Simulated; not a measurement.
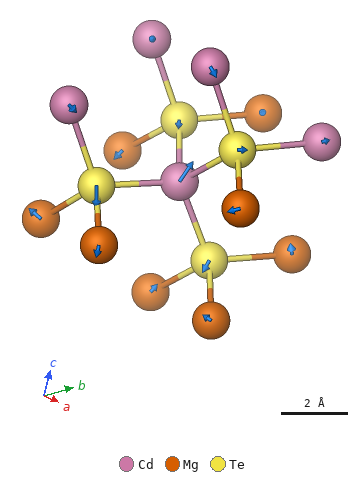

A relaxation of crystalline Cd20Mg44Te64 (a generated structure, set up in P1). The starting structure is drawn; blue arrows show the displacements, magnified 10 times.

The picture is a ball-and-stick view of the atoms within 5.0 Å of the atom that moves most (axes of the cell of the calculation), seen slightly off an axis.

Level of theory: DFT, PBEsol, PAW, plane waves. Set-up: plane-wave cutoff 420 eV; k-point mesh 1 × 1 × 1; mesh shifted by (0.5, 0.5, 0.5); no spin polarisation; cell relaxed at fixed shape; force threshold 0.03 eV/Å; at most 80 steps.

> What did the optimiser do to the structure, and how much energy did it gain?

Over 3 geometry steps the energy falls by 3.8 meV per atom. The largest force component goes from 0.47 to 0.014 eV/Å. The pressure goes from 0.07 to 0.00 GPa. The largest moves, 0.077 Å, are those of Cd and Te atoms. By element the largest moves are Cd 0.077 Å, Te 0.077 Å, Mg 0.059 Å. The lattice vectors keep their values. Among the contacts that change: Cd–Te 2.756 → 2.819 Å, Cd–Te 2.866 → 2.809 Å, Mg–Te 2.844 → 2.788 Å, Cd–Te 2.770 → 2.812 Å. Bond angles that change, for instance: Te–Cd–Te 113.6° → 108.7°, Cd–Te–Mg 112.2° → 108.5°, Cd–Te–Cd 111.7° → 108.1°. The space group stays P1 (No. 1). Cost: 9.4 s on 1 × NVIDIA GB200 with 8 threads of Arm Neoverse-V2, peak memory 3.3 GiB.
